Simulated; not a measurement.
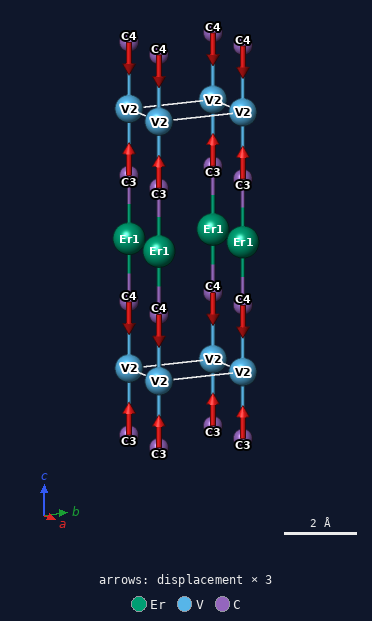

A relaxation of a crystal of ErVC₂ (a generated structure, set up in P6/mmm) (coarse preliminary run). The starting structure is drawn; red arrows show the displacements (the part carried along by the change of the cell is left out), 3 times their true length.

Style: ball-and-stick. Shown: the cell of the calculation, slightly off an axis.

Level of theory: DFT PBE, scalar-relativistic, plane waves, PAW; 4f electrons in the core of a trivalent norm-conserving potential.

The input:
```yaml
crystal:
  lattice:
    - [3.31320073, 0.0, 0.0]
    - [-1.65660036, 2.869316, 0.0]
    - [0.0, 0.0, 7.3315601]
  atoms:
    - { symbol: Er, position: [0.0, 0.0, 0.5] }
    - { symbol: V, position: [0.0, 0.0, 0.0], spin: 2.0 }
    - { symbol: C, position: [0.0, 0.0, 0.74310831] }
    - { symbol: C, position: [0.0, 0.0, 0.25689169] }
basis:
  ecutwfc: 770
kpoints:
  mp_grid: { grid: [6, 6, 4] }
hamiltonian:
  xc: pbe
  pseudopotentials:
    kind: paw
    paw: { Er: "pseudopotentials/pbe/nc/lanthanide_3plus/Er.nc.paw" }
scf:
  occupations: { method: gaussian, width: 0.1 }
  lower_state_search: "off"
output:
  forces: true
  stress: true
  eigenvalues: true
  populations: true
magnetization:
  spin_polarized: true
relax:
  adjacent_minimum: "off"
  f_tol: 0.04
  max_steps: 70
  cell: { stress_tol: 0.4 }
```

Launched with:
```bash
dft run input.yaml --threads 1 --pin off --max-ram 2560MiB --backend cpu --events-out ev --progress --plain --runs-dir out
```

Question: Which element moves most?

Answer: Carbon: up to 0.32 Å, against 0.00 Å for vanadium.

Question: Describe the change and its energy.

Answer: After 5 accepted moves (6 points after the start) the energy has fallen by 2.819 eV per cell of the calculation. Largest force component: 5.5 eV/Å at the start, 0.0039 eV/Å at the end. The pressure goes from 12.36 to 0.06 GPa. At 1 point the geometry stayed and the basis and grid were re-selected for the new cell (energy shift of 2.4 meV per cell of the calculation at most each time). The largest moves relative to the cell, 0.32 Å, are those of C3 and C4. C4 goes along −c. V and Er stay in place. Cell: a = b 3.313 → 3.239 Å (−2.3 %), c 7.332 → 8.263 Å (+12.7 %). Volume +7.7 %. Among the contacts that change: Er1–C3 1.782 → 2.326 Å, V2–C3 1.883 → 1.805 Å, Er1–Er1 3.313 → 3.239 Å. The space group stays P6/mmm (No. 191). The program noted that the starting moments weren't kept. The run may lie on a higher electronic state than the lowest, so the end point isn't shown to be the ground-state structure. Cost: 6.3 min on 1 thread of Intel(R) Xeon(R) Processor @ 2.50GHz (Skylake/Cascade Lake), with other jobs on the host, peak memory 0.52 GiB.
